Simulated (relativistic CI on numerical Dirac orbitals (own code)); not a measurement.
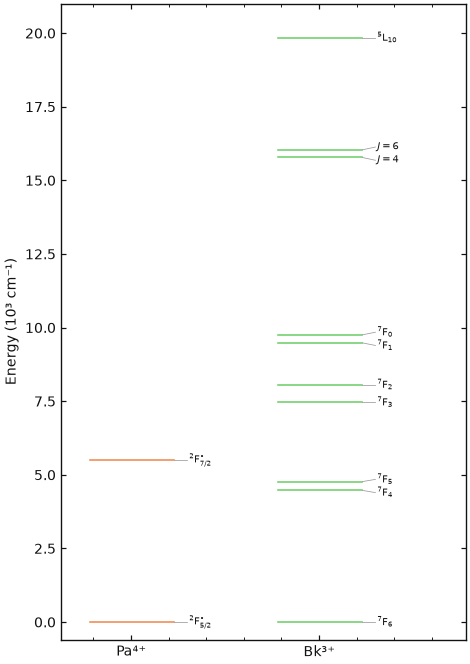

Dieke-type diagram of computed free-ion levels up to 20,000 cm⁻¹. Computed by relativistic CI on Dirac orbitals, KLI exchange-only orbitals, Breit term, model QED, valence Slater integrals scaled by 0.85 (radial Dirac CI code). One f configuration each; labels give the leading LS term, or J alone where it holds under half of the level.

Q: Give the ground level, the first excited level and the largest gap of each ion.

A: Pa⁴⁺ (5f), ground level ²F°₅/₂, first excited level ²F°₇/₂ at 5,500 cm⁻¹; Bk³⁺ (5f⁸), ground level ⁷F₆, first excited level ⁷F₄ at 4,470 cm⁻¹, largest gap 6,020 cm⁻¹ from ⁷F₀ to J = 4 (mixed).

Cost: of two timed runs behind this, the shorter needed 0.17 s of wall time and the longer 0.25 s, on one thread (processor not recorded).
